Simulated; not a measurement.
## GaN$_{2}$H$_{5}$: geometry relaxation (part 1 of 2)

System: GaN$_{2}$H$_{5}$.
Method: RHF/def2-SVP.

The input holds or restrains some coordinates. It belongs to a series of runs on one base structure; here: pulled along the bonds that form and break, towards end B.

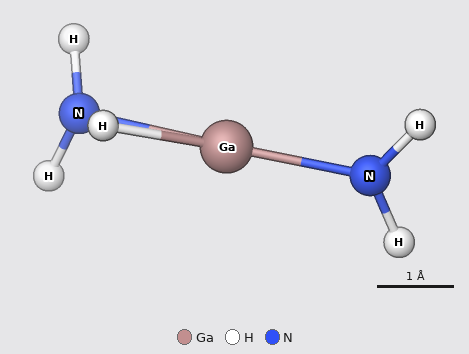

Fig. 1: The starting structure (ball-and-stick view, seen at a tilt). Sticks mark near contacts.

## Input
```yaml
crystal:
  periodic: [false, false, false]
  atoms:
    - { symbol: Ga, position_ang: [0.0, 0.0, 0.0] }
    - { symbol: H, position_ang: [1.0535, 0.0, 1.4223] }
    - { symbol: "N", position_ang: [2.0931, 0.0, 0.3944] }
    - { symbol: H, position_ang: [2.5598, -0.9179, 0.1426] }
    - { symbol: H, position_ang: [2.5445, 0.9179, 0.1162] }
    - { symbol: "N", position_ang: [-1.6714, 0.0, -0.965] }
    - { symbol: H, position_ang: [-2.3403, -0.8164, -0.8664] }
    - { symbol: H, position_ang: [-1.9204, 0.8164, -1.5936] }
basis:
  gaussian: { orbitals: def2-SVP }
hamiltonian:
  xc: hf
relax:
  f_tol: 0.15
  max_steps: 25
  restrain:
    - { distance: [1, 2], at: 1.06, k: 30.0 }
    - { distance: [0, 1], at: 2.77, k: 30.0 }
    - { distance: [0, 2], at: 3.13, k: 30.0 }
output:
  orbitals: {}
```

Run on 1 thread of Intel Xeon (Sapphire Rapids), 32 GiB of memory available, shared host.

Launched with:
```bash
dft run input.yaml --threads 1 --pin off --max-ram 2048MiB --backend cpu --events-out ev --progress --plain --runs-dir out
```

## Output
```
The last accepted step is kept in [file] (removed where the run ends without a failure and the disk answers)
Engine: dft, x86_64-unknown-linux-gnu
Functional definition: HF
  exchange = exact_x
  correlation = 0
933 factors; integrals over basis functions are off by at most 3.4e-4 eV
mean field evaluation 1: about -55359.1005 eV, gradient 4.2e1 eV
mean field evaluation 2: about -55359.1359 eV, gradient 4.2e1 eV
mean field evaluation 4: about -55363.2838 eV, gradient 2.9e0 eV
mean field evaluation 8: about -55363.3507 eV, gradient 3.4e-1 eV
mean field evaluation 16: about -55338.5784 eV, gradient 4.7e1 eV
mean field -55363.35425466 eV, -2034.5657422293 hartree, gradient 1.8e-5 eV, S^2 0.000000; 0 other end points of the search recorded, 0 dependent functions left out
the calculation of the forces begins
reference -55363.35425466 eV, -2034.5657422293 hartree; 25, 25 occupied and 60, 60 virtual orbitals, 933 factors
relax step   1: F+E_penalty+E_count = -55363.35425466 eV  Δ(F+E_penalty+E_count) = +0.000e0 eV  max|allowed force component| = 2.334e0 eV/Å  E_restraint = 32.42648872 eV  max|allowed force component, restraints' pulls added| = 4.938e1 eV/Å  Δτ_max = 0.0000 Å  (46 SCF iters, accepted)
  distance H 1 - N 2 = 1.4620 Å
  distance Ga 0 - H 1 = 1.7700 Å
  distance Ga 0 - N 2 = 2.1299 Å
these checks for a lower state are left out or cut short: starts, cluster_reference, orbital_swaps, neighbouring_geometries, increment
933 factors; integrals over basis functions are off by at most 2.9e-4 eV
mean field -55363.46092143 eV, -2034.5696621608 hartree, gradient 1.1e-5 eV, S^2 0.000000; 0 other end points of the search recorded, 0 dependent functions left out
[... from here on the field's lines of each further geometry are left out, up to the last ...]
relax step   2: F+E_penalty+E_count = -55363.46092143 eV  Δ(F+E_penalty+E_count) = -1.067e-1 eV  max|allowed force component| = 3.733e0 eV/Å  E_restraint = 17.77944028 eV  max|allowed force component, restraints' pulls added| = 3.488e1 eV/Å  Δτ_max = 0.1942 Å  (44 SCF iters, accepted)
relax step   3: F+E_penalty+E_count = -55363.87341515 eV  Δ(F+E_penalty+E_count) = -4.125e-1 eV  max|allowed force component| = 7.307e0 eV/Å  E_restraint = 6.50267931 eV  max|allowed force component, restraints' pulls added| = 1.827e1 eV/Å  Δτ_max = 0.1948 Å  (38 SCF iters, accepted)
relax step   4: F+E_penalty+E_count = -55365.16632268 eV  Δ(F+E_penalty+E_count) = -1.293e0 eV  max|allowed force component| = 7.339e0 eV/Å  E_restraint = 1.38011718 eV  max|allowed force component, restraints' pulls added| = 8.227e0 eV/Å  Δτ_max = 0.1950 Å  (33 SCF iters, accepted)
relax step   5: F+E_penalty+E_count = -55366.79509679 eV  Δ(F+E_penalty+E_count) = -1.629e0 eV  max|allowed force component| = 1.872e0 eV/Å  E_restraint = 0.07243233 eV  max|allowed force component, restraints' pulls added| = 2.677e0 eV/Å  Δτ_max = 0.1949 Å  (32 SCF iters, accepted)
relax step   6: F+E_penalty+E_count = -55367.35280924 eV  Δ(F+E_penalty+E_count) = -5.577e-1 eV  max|allowed force component| = 1.801e0 eV/Å  E_restraint = 0.04017997 eV  max|allowed force component, restraints' pulls added| = 1.801e0 eV/Å  Δτ_max = 0.1941 Å  (33 SCF iters, accepted)
relax step   7: F+E_penalty+E_count = -55367.57381061 eV  Δ(F+E_penalty+E_count) = -2.210e-1 eV  max|allowed force component| = 1.034e0 eV/Å  E_restraint = 0.04720934 eV  max|allowed force component, restraints' pulls added| = 6.305e-1 eV/Å  Δτ_max = 0.1998 Å  (33 SCF iters, accepted)
relax step   8: F+E_penalty+E_count = -55367.61745599 eV  Δ(F+E_penalty+E_count) = -4.365e-2 eV  max|allowed force component| = 8.205e-1 eV/Å  E_restraint = 0.03447868 eV  max|allowed force component, restraints' pulls added| = 4.135e-1 eV/Å  Δτ_max = 0.1780 Å  (32 SCF iters, accepted)
relax step   9: F+E_penalty+E_count = -55367.61475227 eV  Δ(F+E_penalty+E_count) = +2.704e-3 eV  max|allowed force component| = 1.676e0 eV/Å  E_restraint = 0.07019033 eV  max|allowed force component, restraints' pulls added| = 1.676e0 eV/Å  Δτ_max = 0.1980 Å  (31 SCF iters, rejected (line search))
relax step  10: F+E_penalty+E_count = -55367.63976484 eV  Δ(F+E_penalty+E_count) = -2.231e-2 eV  max|allowed force component| = 8.097e-1 eV/Å  E_restraint = 0.03069003 eV  max|allowed force component, restraints' pulls added| = 2.994e-1 eV/Å  Δτ_max = 0.0965 Å  (33 SCF iters, accepted)
relax step  11: F+E_penalty+E_count = -55367.66710269 eV  Δ(F+E_penalty+E_count) = -2.734e-2 eV  max|allowed force component| = 8.474e-1 eV/Å  E_restraint = 0.02933624 eV  max|allowed force component, restraints' pulls added| = 2.389e-1 eV/Å  Δτ_max = 0.0998 Å  (33 SCF iters, accepted)
relax step  12: F+E_penalty+E_count = -55367.70063505 eV  Δ(F+E_penalty+E_count) = -3.353e-2 eV  max|allowed force component| = 1.019e0 eV/Å  E_restraint = 0.02693681 eV  max|allowed force component, restraints' pulls added| = 3.663e-1 eV/Å  Δτ_max = 0.1466 Å  (32 SCF iters, accepted)
relax step  13: F+E_penalty+E_count = -55367.73468957 eV  Δ(F+E_penalty+E_count) = -3.405e-2 eV  max|allowed force component| = 1.109e0 eV/Å  E_restraint = 0.02575783 eV  max|allowed force component, restraints' pulls added| = 4.284e-1 eV/Å  Δτ_max = 0.1987 Å  (32 SCF iters, accepted)
relax step  14: F+E_penalty+E_count = -55367.76126763 eV  Δ(F+E_penalty+E_count) = -2.658e-2 eV  max|allowed force component| = 1.079e0 eV/Å  E_restraint = 0.02105075 eV  max|allowed force component, restraints' pulls added| = 4.276e-1 eV/Å  Δτ_max = 0.1948 Å  (33 SCF iters, accepted)
relax step  15: F+E_penalty+E_count = -55367.78285946 eV  Δ(F+E_penalty+E_count) = -2.159e-2 eV  max|allowed force component| = 1.019e0 eV/Å  E_restraint = 0.01972353 eV  max|allowed force component, restraints' pulls added| = 1.941e-1 eV/Å  Δτ_max = 0.1999 Å  (32 SCF iters, accepted)
relax step  16: F+E_penalty+E_count = -55367.79693047 eV  Δ(F+E_penalty+E_count) = -1.407e-2 eV  max|allowed force component| = 9.825e-1 eV/Å  E_restraint = 0.01993114 eV  max|allowed force component, restraints' pulls added| = 5.034e-2 eV/Å  Δτ_max = 0.1402 Å  (32 SCF iters, accepted)
relax step  17: F+E_penalty+E_count = -55367.80097985 eV  Δ(F+E_penalty+E_count) = -4.049e-3 eV  max|allowed force component| = 1.066e0 eV/Å  E_restraint = 0.01802215 eV  max|allowed force component, restraints' pulls added| = 5.681e-1 eV/Å  Δτ_max = 0.1928 Å  (31 SCF iters, accepted)
relax step  18: F+E_penalty+E_count = -55367.80706417 eV  Δ(F+E_penalty+E_count) = -6.084e-3 eV  max|allowed force component| = 1.069e0 eV/Å  E_restraint = 0.01693590 eV  max|allowed force component, restraints' pulls added| = 5.204e-1 eV/Å  Δτ_max = 0.1950 Å  (31 SCF iters, accepted)
the calculation of the forces begins
reference -55367.81538577 eV, -2034.7296857738 hartree; 25, 25 occupied and 60, 60 virtual orbitals, 933 factors
relax step  19: F+E_penalty+E_count = -55367.81538577 eV  Δ(F+E_penalty+E_count) = -8.322e-3 eV  max|allowed force component| = 9.687e-1 eV/Å  E_restraint = 0.01850805 eV  max|allowed force component, restraints' pulls added| = 5.055e-2 eV/Å  Δτ_max = 0.0436 Å  (33 SCF iters, accepted)
  distance H 1 - N 2 = 1.0255 Å
  distance Ga 0 - H 1 = 2.7741 Å
  distance Ga 0 - N 2 = 3.1354 Å
933 factors; integrals over basis functions are off by at most 7.0e-4 eV
mean field evaluation 160: about -55367.8154 eV, gradient 8.7e-4 eV
```

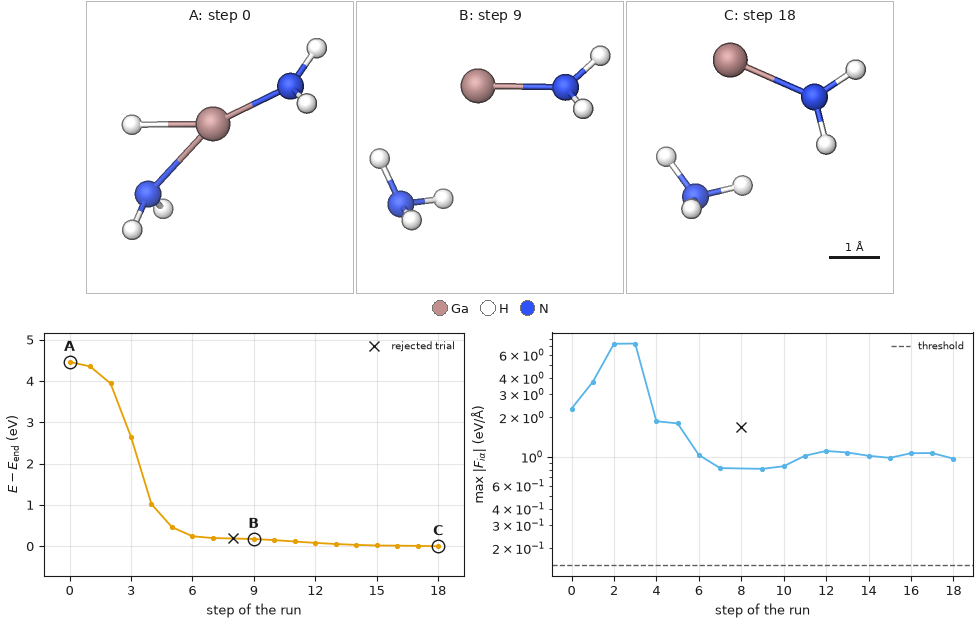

Fig. 2: Frames of the restrained relaxation (ball-and-stick view, seen at a tilt) above the curves, on which the letters mark them (the first geometry is step 0 here and step 1 in the log).

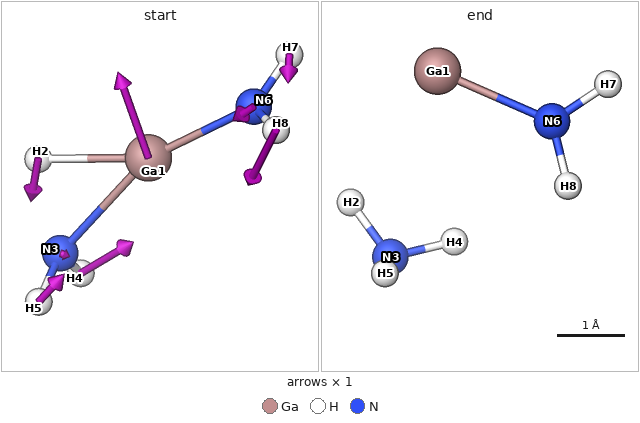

Fig. 3: Before (left) and after (right) the restrained relaxation, at one scale (ball-and-stick view, seen at a tilt). The pink arrows give the displacements, at true length. The largest move after the best rigid fit is that of Ga1, 1.44 Å. By element the largest moves are Ga 1.44 Å, H 1.43 Å, N 0.49 Å. Among the contacts that change: Ga1–N3 2.130 → 3.135 Å, Ga1–H2 1.770 → 2.774 Å, H2–N3 1.462 → 1.026 Å, Ga1–N6 1.930 → 1.869 Å. New bonds form: H2–N3 (1.46 → 1.03 Å). Bonds break: Ga1–H2 (1.77 → 2.77 Å), Ga1–N3 (2.13 → 3.14 Å). Among the angles that change: H7–N6–H8 120.0° → 108.9°, H4–N3–H5 120.0° → 109.7°, Ga1–N6–H8 120.0° → 127.5°. After 18 geometry steps the energy has fallen by 4.461 eV. The largest force component goes from 2.3 to 0.97 eV/Å. The line search rejected the trial step at point 8 (counted from 0) and went back. (Atoms are counted from 1 in the order of the input.)

```
mean field -55367.81538577 eV, -2034.7296857738 hartree, gradient 1.5e-5 eV, S^2 0.000000; 1 other end points of the search recorded, 0 dependent functions left out
the calculation of the forces begins
reference -55367.81538577 eV, -2034.7296857738 hartree; 25, 25 occupied and 60, 60 virtual orbitals, 933 factors
Total energy: -55367.81538577 eV, -2034.7296857738 hartree
Atom 0 at    -0.978987     0.182119     1.033293 Å, force    -0.274095     0.016299     0.009225 eV/Å
Atom 1 at     1.767976    -0.157462     1.218515 Å, force     0.412451     0.172705    -0.968693 eV/Å
Atom 2 at     2.052756     0.022606     0.249918 Å, force    -0.144462    -0.199100     0.940021 eV/Å
Atom 3 at     1.521294    -0.564915    -0.365938 Å, force     0.000461    -0.001371    -0.005629 eV/Å
Atom 4 at     1.881247     0.987138     0.030379 Å, force    -0.001284     0.004959     0.001790 eV/Å
Atom 5 at    -1.220515    -0.130916    -0.793399 Å, force    -0.003790     0.009735     0.050546 eV/Å
Atom 6 at    -2.067404    -0.518464    -1.172658 Å, force    -0.000839    -0.003683    -0.007409 eV/Å
Atom 7 at    -0.637567     0.179893    -1.549609 Å, force     0.011558     0.000456    -0.019851 eV/Å
Dipole moment:    -0.253216     0.056728    -0.266272 e Å
```

## Trajectory as extended XYZ (Å, eV, eV/Å), 19 frames, from step=1 to step=19
```
8
Properties=species:S:1:pos:R:3:forces:R:3 step=1 energy=-55363.35425
Ga    0.0000    0.0000    0.0000   -2.0407  -0.3585   1.3954
H     1.0535    0.0000    1.4223    0.4811  -0.0331  -0.7053
N     2.0931    0.0000    0.3944   -0.3412   0.1429  -1.5410
H     2.5598   -0.9179    0.1426    0.0465   1.9708   0.4516
H     2.5445    0.9179    0.1162    0.1921  -1.9561   0.5939
N    -1.6714    0.0000   -0.9650    0.5064   0.3968  -0.7138
H    -2.3403   -0.8164   -0.8664    1.2297   2.1717  -0.5905
H    -1.9204    0.8164   -1.5936   -0.0740  -2.3344   1.1097
8
Properties=species:S:1:pos:R:3:forces:R:3 step=2 energy=-55363.46092
Ga   -0.1705   -0.0020   -0.0929    0.6910  -0.3010   2.8374
H     1.1687   -0.0002    1.4700    3.7329   0.0166  -3.5528
N     2.1544    0.0009    0.4515   -2.1762   0.0521   1.3143
H     2.5636   -0.9102    0.1438   -0.0047   1.5871   0.8285
H     2.5490    0.9102    0.1182    0.0738  -1.5689   0.9559
N    -1.6865    0.0012   -0.9790   -2.3642   0.2053  -2.2474
H    -2.3369   -0.8070   -0.8701    0.5716   1.7139  -0.7060
H    -1.9231    0.8070   -1.5910   -0.5242  -1.7052   0.5702
8
Properties=species:S:1:pos:R:3:forces:R:3 step=3 energy=-55363.87342
Ga   -0.3479   -0.0045   -0.1735    6.7252  -0.2165   5.5978
H     1.3395    0.0007    1.4655    4.9729   0.0275  -4.7393
N     2.2171    0.0014    0.5507   -1.6213   0.0698   2.9477
H     2.5609   -0.8996    0.1547   -0.6310   1.6433   1.0098
H     2.5464    0.8993    0.1302   -0.6101  -1.6922   1.1342
N    -1.7236    0.0015   -1.0067   -7.3067   0.0069  -4.8959
H    -2.3407   -0.7978   -0.8779   -0.4266   0.9910  -0.8497
H    -1.9330    0.7991   -1.5924   -1.1024  -0.8297  -0.2046
8
Properties=species:S:1:pos:R:3:forces:R:3 step=4 energy=-55365.16632
Ga   -0.4523   -0.0073   -0.2027    7.3390  -0.1335   5.5337
H     1.5331    0.0016    1.4424    2.9903   0.0258  -3.2797
N     2.3117    0.0030    0.6680    0.1722   0.0428   1.5851
H     2.5455   -0.8761    0.1708   -0.8042   1.4820   0.9891
H     2.5308    0.8747    0.1480   -0.7878  -1.5215   1.0918
N    -1.8101   -0.0006   -1.0644   -5.2688  -0.0462  -3.7201
H    -2.3710   -0.7890   -0.9013   -1.8677  -0.3205  -0.8825
H    -1.9688    0.7937   -1.6105   -1.7730   0.4712  -1.3174
```

Cost: the run behind this (8 atoms in its input) took 25 s of wall time on one thread of Intel Xeon Platinum 8488C (Sapphire Rapids). The machine was shared, and the program was a development build.
